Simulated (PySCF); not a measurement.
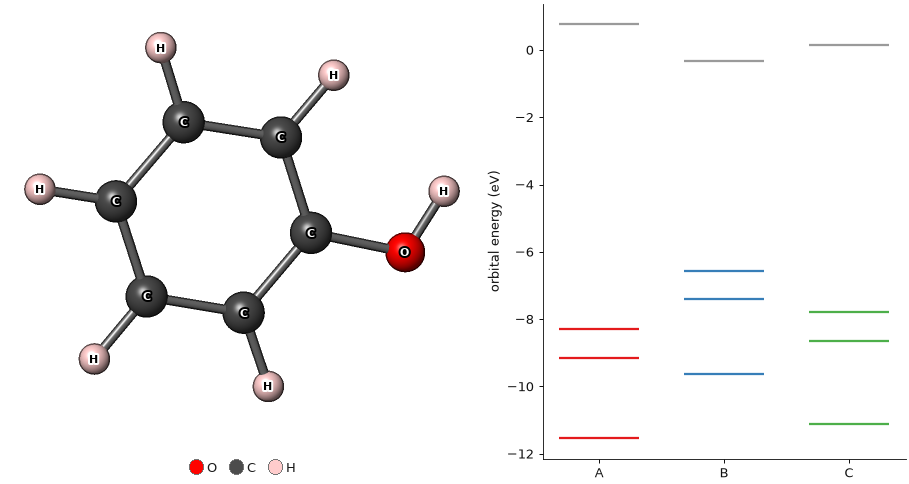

Frontier orbital energies of C₆H₆O, SMILES Oc1ccccc1 at one geometry, aug-cc-pVTZ, PySCF, at a PBE0-D3(BJ)/def2-TZVP geometry (no frequency check). Empty levels are grey, levels within 0.1 eV stand side by side; all columns show the same few orbitals around the gap.

> The columns come from CAM-B3LYP, PBE0 and ωB97X-D. Which is which?

A: ωB97X-D (HOMO −8.30, LUMO 0.76, separation 9.07 eV)
B: PBE0 (HOMO −6.57, LUMO −0.34, separation 6.23 eV)
C: CAM-B3LYP (HOMO −7.79, LUMO 0.16, separation 7.95 eV)

Caveats, for all or some of the runs: empty levels above zero depend strongly on the basis.

Timing: 3 timed runs behind this (inputs of 13 atoms) needed 2.8 to 7.6 min of wall time each, on 2 threads of Intel Xeon at 2.5 GHz. The hosts were shared with other jobs, which can slow a run.
